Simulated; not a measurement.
**Run report: C₃H₉ClSi, geometry relaxation (part 2 of 2)**

Continued. System: C₃H₉ClSi. Method: UKS PBE0-D4/6-31G. It belongs to a series of runs on one base structure; here: end point B relaxed.

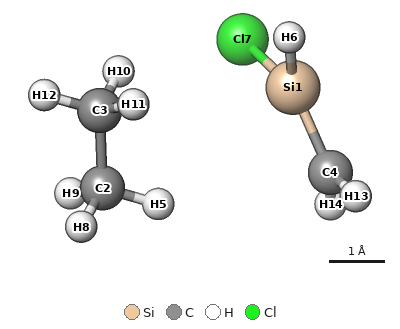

The geometry at step 10 of the log (ball-and-stick view, seen at a tilt; atoms are numbered from 1 in the order of the input).

Trajectory as extended XYZ, continued:
```
14
Properties=species:S:1:pos:R:3:forces:R:3 step=5 energy=-23643.43125
Si    0.2240    1.0318    1.9077   -0.0259   0.0184  -0.1161
C    -0.1407   -0.6205   -1.6629    0.1062  -0.0269   0.0526
C    -0.9464   -1.4676   -0.6808   -0.1905   0.0081  -0.0427
C     1.6367    1.7199    1.2009   -0.5956  -0.2589   0.3516
H     0.6672   -0.0849   -1.1441   -0.0901  -0.0195  -0.1095
H     0.0284   -0.2394    2.6565    0.1184   0.0346  -0.0097
Cl   -1.7107    1.9400    1.5982    0.0299   0.0389   0.0112
H     0.3123   -1.2335   -2.4501    0.0229  -0.0408   0.0420
H    -0.7733    0.1215   -2.1576   -0.0403   0.0785   0.0113
H    -1.4310   -0.8342    0.0789    0.0585  -0.1395  -0.0844
H    -0.3138   -2.2009   -0.1692    0.0285   0.0215   0.0573
H    -1.7439   -2.0304   -1.1883    0.0889   0.1139   0.0485
H     2.5884    1.2459    1.3385    0.4656  -0.1798   0.0460
H     1.6030    2.6522    0.6724    0.0234   0.3516  -0.2581
14
Properties=species:S:1:pos:R:3:forces:R:3 step=6 energy=-23643.44492
Si    0.2449    1.0397    1.8752   -0.0481  -0.0302   0.0461
C    -0.1736   -0.6433   -1.6788   -0.0111   0.0401   0.0286
C    -0.9809   -1.4978   -0.7040    0.0188   0.0049   0.0043
C     1.6725    1.7770    1.2795    0.0466   0.0286  -0.0902
H     0.6051   -0.0694   -1.1628   -0.0069  -0.0170   0.0042
H     0.0967   -0.2462    2.6008    0.0007  -0.0069   0.0499
Cl   -1.6728    1.9839    1.6182   -0.0460  -0.0115  -0.0384
H     0.3170   -1.2643   -2.4359    0.0042   0.0025  -0.0089
H    -0.8161    0.0753   -2.1990   -0.0063  -0.0135  -0.0238
H    -1.5112   -0.8819    0.0331    0.0137   0.0145  -0.0179
H    -0.3364   -2.1961   -0.1571   -0.0152  -0.0040  -0.0026
H    -1.7378   -2.0884   -1.2312   -0.0049  -0.0172   0.0104
H     2.6372    1.3111    1.4500    0.0266  -0.0175  -0.0325
H     1.6553    2.7003    0.7117    0.0280   0.0273   0.0709
14
Properties=species:S:1:pos:R:3:forces:R:3 step=7 energy=-23643.44727
Si    0.2538    1.0355    1.8900   -0.0086  -0.0132  -0.0321
C    -0.2086   -0.6105   -1.6897    0.0774   0.1146  -0.0855
C    -0.9684   -1.4830   -0.6942   -0.0635  -0.0600   0.0107
C     1.7016    1.7268    1.2712   -0.1211   0.0325   0.0298
H     0.4753    0.0825   -1.1722   -0.1117  -0.1448  -0.1364
H     0.0715   -0.2354    2.6391    0.0441   0.0060  -0.0053
Cl   -1.6750    1.9521    1.5701    0.0710   0.0172  -0.0008
H     0.3878   -1.2245   -2.3796   -0.0341   0.0894   0.0877
H    -0.8968   -0.0051   -2.2990    0.0947  -0.0885   0.1183
H    -1.5698   -0.8735   -0.0091   -0.0148   0.0010  -0.0011
H    -0.2871   -2.0950   -0.0889   -0.0056   0.0393  -0.0327
H    -1.6567   -2.1696   -1.2048    0.0552   0.0563   0.0295
H     2.6521    1.2299    1.4298    0.0413  -0.0334   0.0359
H     1.7204    2.6697    0.7371   -0.0245  -0.0166  -0.0180
14
Properties=species:S:1:pos:R:3:forces:R:3 step=8 energy=-23643.45120
Si    0.2546    1.0022    1.9101    0.0713  -0.0602  -0.0296
C    -0.2025   -0.6060   -1.7097    0.0030   0.0091  -0.0032
C    -0.9659   -1.4370   -0.6822   -0.0356  -0.0431   0.0397
C     1.6861    1.6979    1.2648   -0.0366   0.0088   0.0222
H     0.4874    0.0946   -1.2230   -0.0294  -0.0186  -0.0256
H     0.0936   -0.2564    2.6788    0.0341  -0.0296   0.0333
Cl   -1.6739    1.8890    1.5727   -0.0780   0.0775  -0.0154
H     0.3868   -1.2445   -2.3775    0.0058   0.0127   0.0080
H    -0.8900   -0.0201   -2.3295    0.0160   0.0025  -0.0092
H    -1.6043   -0.8059   -0.0516    0.0072  -0.0038  -0.0201
H    -0.2827   -1.9867   -0.0229   -0.0012  -0.0038  -0.0181
H    -1.6174   -2.1753   -1.1665    0.0323   0.0455   0.0197
H     2.6475    1.2239    1.4329    0.0121  -0.0092   0.0188
H     1.6807    2.6243    0.7036   -0.0012   0.0123  -0.0203
14
Properties=species:S:1:pos:R:3:forces:R:3 step=9 energy=-23643.45319
Si    0.2586    0.9855    1.9043    0.0500   0.0098  -0.0128
C    -0.2081   -0.6153   -1.7251    0.0024   0.0035   0.0099
C    -0.9696   -1.4314   -0.6826   -0.0201  -0.0115   0.0019
C     1.6887    1.7083    1.2850   -0.0485  -0.0358   0.0215
H     0.4809    0.0931   -1.2485   -0.0225  -0.0181  -0.0287
H     0.1136   -0.2662    2.6904    0.0033  -0.0014   0.0096
Cl   -1.6675    1.8902    1.5700   -0.0254   0.0090  -0.0030
H     0.3818   -1.2633   -2.3832    0.0089   0.0090   0.0118
H    -0.8943   -0.0387   -2.3558    0.0112  -0.0128   0.0172
H    -1.6005   -0.7882   -0.0570   -0.0019  -0.0098  -0.0128
H    -0.2856   -1.9776   -0.0212    0.0030   0.0060  -0.0188
H    -1.6271   -2.1716   -1.1546    0.0175   0.0343   0.0131
H     2.6542    1.2466    1.4634    0.0198  -0.0127   0.0024
H     1.6747    2.6287    0.7147    0.0024   0.0305  -0.0115
14
Properties=species:S:1:pos:R:3:forces:R:3 step=10 energy=-23643.45359
Si    0.2621    0.9871    1.9139    0.0220   0.0074  -0.0093
C    -0.2114   -0.6199   -1.7342   -0.0043  -0.0025   0.0044
C    -0.9721   -1.4301   -0.6866    0.0057   0.0054   0.0047
C     1.6906    1.7084    1.2908   -0.0015   0.0034   0.0081
H     0.4677    0.1006   -1.2635   -0.0055  -0.0035  -0.0073
H     0.1228   -0.2622    2.7054   -0.0084   0.0000  -0.0011
Cl   -1.6648    1.8948    1.5817   -0.0042  -0.0053   0.0073
H     0.3892   -1.2704   -2.3801    0.0016   0.0082   0.0087
H    -0.8988   -0.0572   -2.3756    0.0056  -0.0120   0.0064
H    -1.6103   -0.7854   -0.0702    0.0041  -0.0037  -0.0060
H    -0.2864   -1.9656   -0.0181   -0.0066   0.0072  -0.0145
H    -1.6222   -2.1777   -1.1546   -0.0004   0.0048   0.0025
H     2.6566    1.2435    1.4638   -0.0110   0.0052  -0.0008
H     1.6769    2.6342    0.7271    0.0029  -0.0146  -0.0031
14
Properties=species:S:1:pos:R:3:forces:R:3 step=11 energy=-23643.45390
Si    0.2652    0.9826    1.9255   -0.0037   0.0018  -0.0069
C    -0.2146   -0.6183   -1.7435   -0.0011   0.0017  -0.0110
C    -0.9712   -1.4200   -0.6866    0.0013   0.0031   0.0060
C     1.6923    1.7001    1.2948   -0.0138  -0.0051  -0.0204
H     0.4475    0.1235   -1.2813   -0.0087  -0.0078  -0.0082
H     0.1261   -0.2611    2.7271   -0.0016   0.0107  -0.0032
Cl   -1.6654    1.8852    1.5917    0.0168  -0.0089   0.0093
H     0.4040   -1.2712   -2.3704   -0.0088   0.0171   0.0145
H    -0.9059   -0.0809   -2.4030    0.0187  -0.0194   0.0167
H    -1.6228   -0.7723   -0.0870    0.0158  -0.0181  -0.0070
H    -0.2819   -1.9343   -0.0045   -0.0212   0.0170  -0.0184
H    -1.6076   -2.1852   -1.1458    0.0055   0.0104   0.0087
H     2.6581    1.2343    1.4653   -0.0043   0.0081   0.0082
H     1.6762    2.6177    0.7177    0.0050  -0.0107   0.0115
14
Properties=species:S:1:pos:R:3:forces:R:3 step=12 energy=-23643.45367 accepted=F
Si    0.2687    0.9683    1.9347   -0.0263  -0.0067   0.0108
C    -0.2175   -0.6129   -1.7542    0.0097   0.0177  -0.0383
C    -0.9698   -1.4009   -0.6841   -0.0143  -0.0128   0.0146
C     1.6912    1.6763    1.2837   -0.0105   0.0349   0.0355
H     0.4195    0.1595   -1.3048   -0.0254  -0.0316  -0.0225
H     0.1317   -0.2610    2.7596    0.0110   0.0155  -0.0139
Cl   -1.6671    1.8624    1.6043    0.0248  -0.0086  -0.0036
H     0.4273   -1.2695   -2.3519   -0.0306   0.0413   0.0279
H    -0.9132   -0.1131   -2.4404    0.0508  -0.0362   0.0426
H    -1.6418   -0.7489   -0.1106    0.0363  -0.0477  -0.0170
H    -0.2766   -1.8824    0.0196   -0.0492   0.0328  -0.0365
H    -1.5848   -2.1926   -1.1300    0.0252   0.0374   0.0299
H     2.6604    1.2261    1.4752   -0.0050  -0.0129  -0.0249
H     1.6718    2.5888    0.6986    0.0036  -0.0231  -0.0046
14
Properties=species:S:1:pos:R:3:forces:R:3 step=13 energy=-23643.45428
Si    0.2657    0.9756    1.9314   -0.0084  -0.0017  -0.0012
C    -0.2141   -0.6140   -1.7468   -0.0002   0.0049  -0.0105
C    -0.9702   -1.4098   -0.6855    0.0028   0.0017  -0.0018
C     1.6896    1.6864    1.2867   -0.0085   0.0043  -0.0030
H     0.4325    0.1443   -1.2898   -0.0067  -0.0072  -0.0037
H     0.1289   -0.2599    2.7456    0.0035   0.0064  -0.0020
Cl   -1.6669    1.8743    1.6017    0.0104  -0.0036   0.0028
H     0.4203   -1.2672   -2.3569   -0.0078   0.0114   0.0094
H    -0.9063   -0.0974   -2.4212    0.0134  -0.0104   0.0072
H    -1.6320   -0.7618   -0.0984    0.0079  -0.0075  -0.0009
H    -0.2805   -1.9083    0.0069   -0.0101   0.0057  -0.0034
H    -1.5955   -2.1870   -1.1393    0.0025   0.0038   0.0044
H     2.6566    1.2255    1.4631   -0.0017  -0.0003  -0.0017
H     1.6718    2.5992    0.7024    0.0029  -0.0075   0.0045
14
Properties=species:S:1:pos:R:3:forces:R:3 step=14 energy=-23643.45449
Si    0.2657    0.9664    1.9424   -0.0073  -0.0033  -0.0007
C    -0.2123   -0.6084   -1.7517    0.0101   0.0168  -0.0224
C    -0.9686   -1.3951   -0.6842   -0.0041  -0.0057  -0.0024
C     1.6842    1.6681    1.2767   -0.0055   0.0042   0.0053
H     0.4131    0.1724   -1.3018   -0.0155  -0.0213  -0.0121
H     0.1345   -0.2586    2.7732    0.0059   0.0057  -0.0029
Cl   -1.6691    1.8611    1.6178    0.0033   0.0012   0.0016
H     0.4440   -1.2627   -2.3378   -0.0179   0.0213   0.0140
H    -0.9046   -0.1203   -2.4478    0.0256  -0.0148   0.0179
H    -1.6448   -0.7457   -0.1154    0.0065  -0.0075  -0.0015
H    -0.2791   -1.8716    0.0239   -0.0095   0.0042  -0.0019
H    -1.5784   -2.1892   -1.1302    0.0069   0.0075   0.0085
H     2.6523    1.2093    1.4523    0.0016  -0.0027  -0.0038
H     1.6631    2.5743    0.6825   -0.0002  -0.0055   0.0006
```

This output came from the following input.

Input file:
```yaml
crystal:
  periodic: [false, false, false]
  atoms:
    - { symbol: Si, position_ang: [0.149284, 0.86231, 1.580109] }
    - { symbol: C, position_ang: [-0.069121, -0.422084, -1.330858] }
    - { symbol: C, position_ang: [-0.933388, -1.414975, -0.554568] }
    - { symbol: C, position_ang: [1.573599, 1.559667, 0.934867] }
    - { symbol: H, position_ang: [0.645025, 0.108512, -0.711885] }
    - { symbol: H, position_ang: [-0.008903, -0.436337, 2.282177] }
    - { symbol: Cl, position_ang: [-1.764335, 1.825432, 1.343065] }
    - { symbol: H, position_ang: [0.500051, -0.944943, -2.115838] }
    - { symbol: H, position_ang: [-0.697693, 0.331216, -1.833166] }
    - { symbol: H, position_ang: [-1.585401, -0.917932, 0.179348] }
    - { symbol: H, position_ang: [-0.321228, -2.158429, -0.019135] }
    - { symbol: H, position_ang: [-1.592319, -1.965194, -1.236865] }
    - { symbol: H, position_ang: [2.526246, 1.057652, 1.061279] }
    - { symbol: H, position_ang: [1.578186, 2.515105, 0.421369] }
magnetization:
  spin_polarized: true
basis:
  gaussian: { orbitals: "6-31G" }
hamiltonian:
  xc: pbe0
  dispersion: d4
relax:
  f_tol: 0.03
  max_steps: 50
```

Run as:
```bash
dft run input.yaml --threads 2 --pin off --max-ram 3072MiB --backend cpu --events-out ev --progress --plain --runs-dir out
```

Key numbers:

| quantity | value |
| --- | --- |
| outcome | converged |
| total energy | −23643.4545 eV |
| mean-field energy | −23643.2162 eV |
| largest force (length of the vector) at the end | 0.035 eV/Å |
| hardware | 2 threads of Intel Xeon (Granite Rapids), 16 GiB of memory available, shared host |
| wall time | 32 s (CPU time 61 s) |
| peak memory | 0.28 GiB |
